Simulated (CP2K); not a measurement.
# N 1s spectrum of trifluoroacetonitrile

The N K edge of one free molecule of trifluoroacetonitrile (C₂NF₃), computed by linear-response time-dependent DFT in CP2K (PBE with 45 % exact exchange, aug-cc-pVDZ basis) at a relaxed geometry; the core level is corrected by the GW2X method. Each line is drawn as a Gaussian of 0.4 eV full width. The dashed line marks the ionisation threshold.

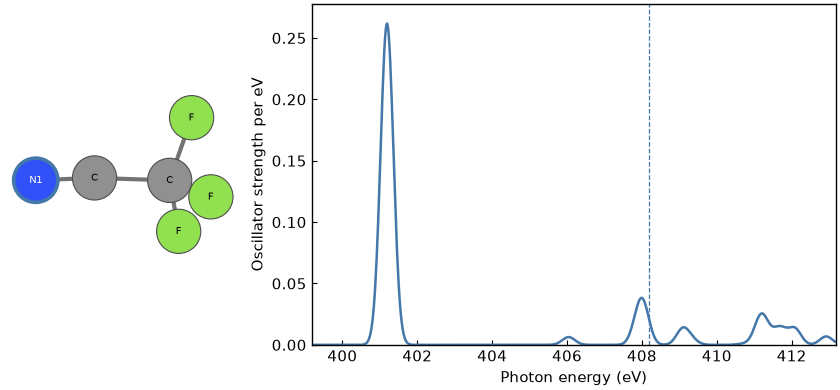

The first maximum lies at 401.2 eV, 7.0 eV below the threshold at 408.2 eV. N 1s lines computed in this way usually lie within about 1 eV of measured ones; vibrations are left out. Lines above the threshold stand for a continuum and depend on the basis set.

Measured cost: 13 s on 2 threads of Arm Neoverse V1, shared host (CP2K, core-level spectrum, PBEh(45%), all-electron, C2F3N, 6 atoms, basis aug-cc-pVDZ).
